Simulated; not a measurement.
A series of calculations on GeH6O2

### Relaxation

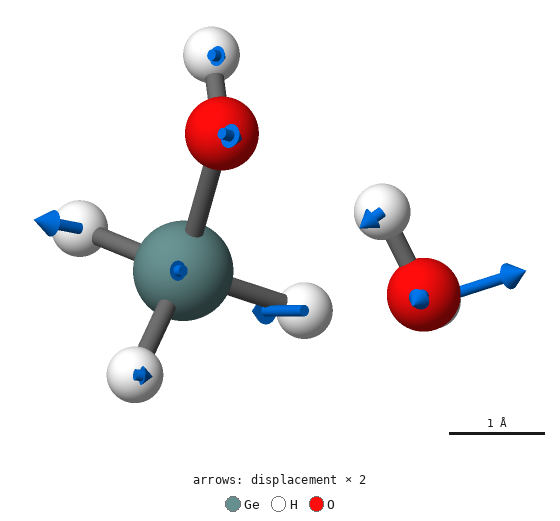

A relaxation of GeH$_{6}$O$_{2}$. The starting structure is drawn; blue arrows show the displacements, 2 times their true length. The two geometries are superimposed by the best rigid fit.

The picture is a ball-and-stick view, seen at a tilt.

The run was meant to prepare an end point of a later path (reaction) calculation, from a guessed geometry; whether the relaxed structure still is that end point isn't judged here.

Theory: RKS BLYP-D4/def2-SVP.

The input:
```yaml
crystal:
  periodic: [false, false, false]
  atoms:
    - { symbol: Ge, position_ang: [-0.049743, 0.136212, -0.008292] }
    - { symbol: H, position_ang: [0.112603, 0.124136, 1.536145] }
    - { symbol: H, position_ang: [1.301853, 0.228908, -0.742759] }
    - { symbol: H, position_ang: [-1.02055, 1.284365, -0.430009] }
    - { symbol: O, position_ang: [-0.830253, -1.44452, -0.505843] }
    - { symbol: H, position_ang: [-1.804578, -1.386395, -0.476296] }
    - { symbol: O, position_ang: [1.119476, -2.262572, 1.296986] }
    - { symbol: H, position_ang: [0.336435, -2.44988, 0.727319] }
    - { symbol: H, position_ang: [0.739658, -1.593952, 1.92385] }
basis:
  gaussian: { orbitals: def2-SVP }
hamiltonian:
  xc: blyp
  dispersion: d4
relax:
  f_tol: 0.03
  max_steps: 50
```

Run as
```bash
dft run input.yaml --threads 2 --pin off --max-ram 3072MiB --backend cpu --events-out ev --progress --plain --runs-dir out
```

Q: Which element moves most?

A: Hydrogen: up to 0.65 Å, against 0.17 Å for oxygen.

Q: Describe the change and its energy.

A: The atom that moves furthest after the best rigid fit is H9 (0.65 Å). By element the largest moves are H 0.65 Å, O 0.17 Å, Ge 0.12 Å. Some distances before and after: O7–H9 0.992 → 0.978 Å. Among the angles between lasting bonds that change: H2–Ge1–O5 107.9° → 110.7°. The energy falls by 12.2 kJ/mol in 10 accepted moves (11 points after the start). The largest force component goes from 0.63 to 0.014 eV/Å. The line search rejected the trial step at point 2 of the run, counted from 0.

### Relaxation

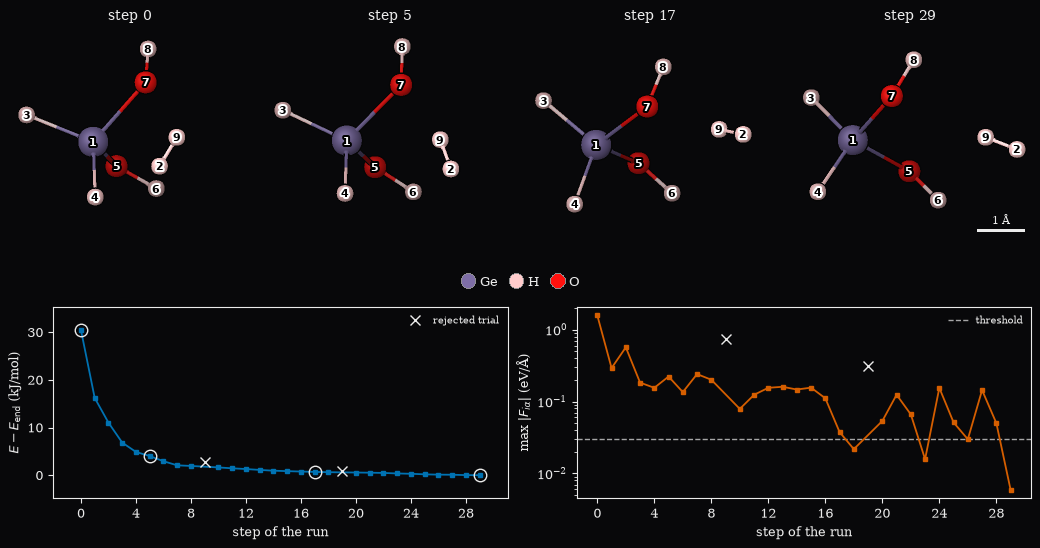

Frames of a relaxation of GeH₆O₂, marked on the history of the run. A ball-and-stick model, seen from a free direction.

The run was meant to prepare an end point of a later path (reaction) calculation, from a guessed geometry; whether the relaxed structure still is that end point isn't judged here.

The calculation used an electronic-structure code, RKS BLYP-D4/def2-SVP.

Input
```yaml
crystal:
  periodic: [false, false, false]
  atoms:
    - { symbol: Ge, position_ang: [0.150162, -0.554237, -0.288102] }
    - { symbol: H, position_ang: [-0.079107, 0.234, 2.352122] }
    - { symbol: H, position_ang: [1.222276, -0.241848, -1.365002] }
    - { symbol: H, position_ang: [-0.406422, 0.700552, 0.417591] }
    - { symbol: O, position_ang: [-1.135689, -1.406895, -1.235559] }
    - { symbol: H, position_ang: [-1.927281, -1.572637, -0.686745] }
    - { symbol: O, position_ang: [0.794178, -1.665648, 0.954891] }
    - { symbol: H, position_ang: [1.065921, -2.505546, 0.528703] }
    - { symbol: H, position_ang: [0.220862, -0.35144, 2.6432] }
basis:
  gaussian: { orbitals: def2-SVP }
hamiltonian:
  xc: blyp
  dispersion: d4
relax:
  f_tol: 0.03
  max_steps: 50
output:
  orbitals: {}
```

Command:
```bash
dft run input.yaml --threads 2 --pin off --max-ram 3072MiB --backend cpu --events-out ev --progress --plain --runs-dir out
```

> What happens along the run?

After 27 accepted moves (29 points after the start) the energy has fallen by 30.5 kJ/mol. The largest force component goes from 1.6 to 0.0059 eV/Å. The line search rejected the trial steps at points 9, 19 of the run, counted from 0. The forces were under the threshold at step 18 (counted from 0), but the run went on from there. The largest move after the best rigid fit is that of H2, 1.70 Å. Largest moves by element: H 1.70 Å, O 0.89 Å, Ge 0.53 Å. Among the contacts that change: H2–H9 0.719 → 0.769 Å, Ge1–O7 1.787 → 1.814 Å, Ge1–H4 1.543 → 1.550 Å, Ge1–O5 1.811 → 1.805 Å. Among the angles between lasting bonds that change: H4–Ge1–O7 108.5° → 102.8°, H3–Ge1–H4 113.8° → 115.9°. From step 0 to 5: H2 moves most (0.93 Å), energy −26.5 kJ/mol. From step 5 to 17: H2 moves most (0.94 Å), energy −3.33 kJ/mol. From step 17 to 29: H2 moves most (0.82 Å), energy −0.70 kJ/mol.

| step | E − E(0), kJ/mol | largest force component, eV/Å | note |
| --- | --- | --- | --- |
| 0 | 0.00 | 1.5728 |  |
| 1 | -14.25 | 0.2921 |  |
| 2 | -19.45 | 0.5673 |  |
| 3 | -23.63 | 0.1833 |  |
| 4 | -25.59 | 0.1551 |  |
| 5 | -26.46 | 0.2226 |  |
| 6 | -27.54 | 0.1352 |  |
| 7 | -28.40 | 0.2408 |  |
| 8 | -28.53 | 0.2008 |  |
| 9 | -27.71 | 0.7412 | rejected |
| 10 | -28.84 | 0.0790 |  |
| 11 | -29.03 | 0.1240 |  |
| 12 | -29.18 | 0.1552 |  |
| 13 | -29.37 | 0.1603 |  |
| 14 | -29.53 | 0.1468 |  |
| 15 | -29.62 | 0.1560 |  |
| 16 | -29.71 | 0.1109 |  |
| 17 | -29.79 | 0.0376 |  |
| 18 | -29.85 | 0.0218 |  |
| 19 | -29.66 | 0.3072 | rejected |
| 20 | -29.91 | 0.0537 |  |
| 21 | -29.95 | 0.1242 |  |
| 22 | -30.00 | 0.0662 |  |
| 23 | -30.11 | 0.0158 |  |
| 24 | -30.18 | 0.1547 |  |
| 25 | -30.29 | 0.0512 |  |
| 26 | -30.36 | 0.0299 |  |
| 27 | -30.38 | 0.1442 |  |
| 28 | -30.45 | 0.0501 |  |
| 29 | -30.48 | 0.0059 |  |

### Path

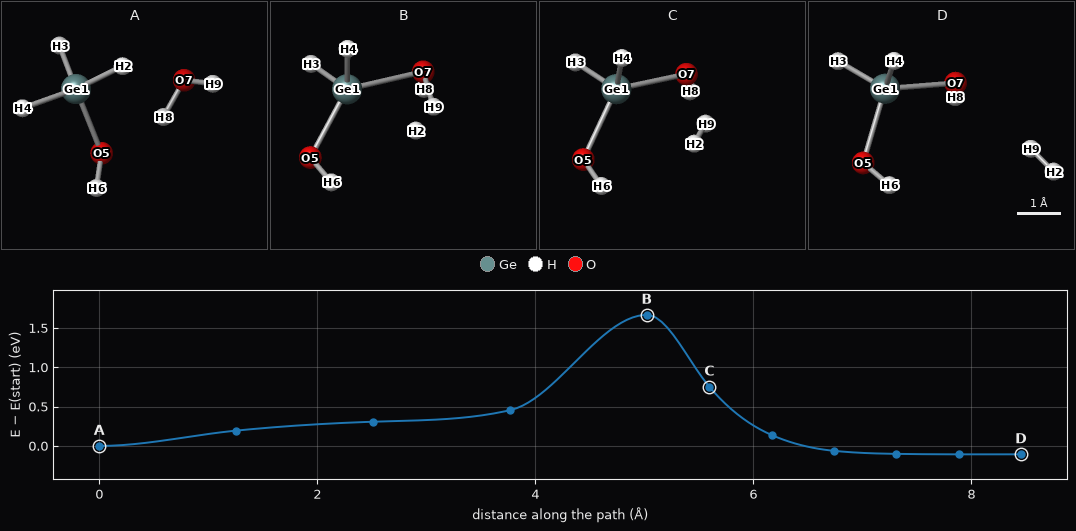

A nudged-elastic-band calculation for GeH₆O₂. Images are numbered from 0 (start) to 10 (end). Frames A to D are images 0, 4, 5, 10. The picture is a ball-and-stick view, seen at a tilt.

Level of theory: RKS BLYP-D4/def2-SVP. Run with 9 movable images; climbing image; force threshold 0.05 eV/Å; iteration limit 60; starting path through a guess of the saddle point.

What happens along the path, and what is the barrier?

Answer. The energy climbs by 1.67 eV to image 4 and then falls by 1.77 eV, so the end point sits at −0.11 eV. Breaking: Ge1–H2 (1.55 → 1.99 at the top → 4.37 Å), O7–H9 (0.98 → 1.18 at the top → 2.42 Å). Forming: Ge1–O7 (3.09 → 2.07 at the top → 1.81 Å), H2–H9 (2.96 → 1.10 at the top → 0.77 Å). The band converged in 42 iterations. The largest component of the band force went from 9.7 to 0.035 eV/Å. The climbing image converged on the top of the path. Its vibrational analysis gives one imaginary mode (1219i cm⁻¹), as a transition state must have.

The run took 9 min on 2 threads of Arm Neoverse V1 (shared host), peak memory 0.13 GiB.
